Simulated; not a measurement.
System: BaCaTi₂O₆, space group Pmm2 (No. 25) (cell built by us, not taken from a database).

Starting cell:
```
CELL_PARAMETERS angstrom
3.88769 0.00000 0.00000
0.00000 7.77213 0.00000
0.00000 0.00000 4.09992
ATOMIC_POSITIONS crystal
Ba 0.50000 0.00000 0.41646
Ti 0.00000 0.74227 0.89617
O 0.50000 0.74030 0.95393
O 0.00000 0.00000 0.93499
O 0.00000 0.73382 0.45658
Ca 0.50000 0.50000 0.33783
Ti 0.00000 0.25773 0.89617
O 0.50000 0.25970 0.95393
O 0.00000 0.50000 0.97738
O 0.00000 0.26618 0.45658
```

Calculation: Born effective charges by linear response at the zone centre, in units of the proton charge, Cartesian axes of the given cell; DFT, r2SCAN, plane waves, PAW. Level: r2SCAN, no spin polarisation.

periodic directions 3; potentials PAW; wave cutoff 500 eV; k mesh 6×4×6.

Describe the result: the mean Born effective charge of each atom. The cases: Ba; Ti 1; O 1; O 2; O 3; Ca; Ti 2; O 4; O 5; O 6.

Ti 1 and Ti 2 share the largest size, 6.08 e, and the charges add up to 0.00 e. O 5 is the most anisotropic: its diagonal components run from −5.58 to −1.70 e.

```
atom  mean Born effective charge (e)  Born charge xx (e)  Born charge zz (e)
  Ba                            2.74               2.697               2.891
Ti 1                            6.08               6.577               5.109
 O 1                           -3.05              -5.334              -1.796
 O 2                           -3.05              -2.132              -1.959
 O 3                           -2.59              -1.788              -4.200
  Ca                            2.52               2.490               2.544
Ti 2                            6.08               6.577               5.109
 O 4                           -3.05              -5.334              -1.796
 O 5                           -3.08              -1.964              -1.702
 O 6                           -2.59              -1.788              -4.200
```

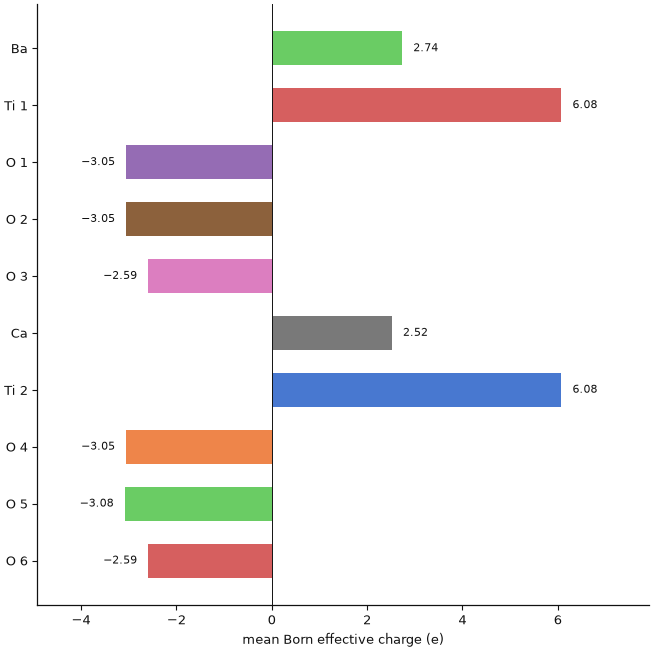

Caveats: empty bands loosely converged; reference bands not vouched for.

Timing: the run behind this (10 atoms in its input) took 1.8 min of wall time on one NVIDIA H100 GPU, with 2 threads of AMD EPYC 7R13 (Zen 3). The host was shared, so the time is rough. The program was a development build.
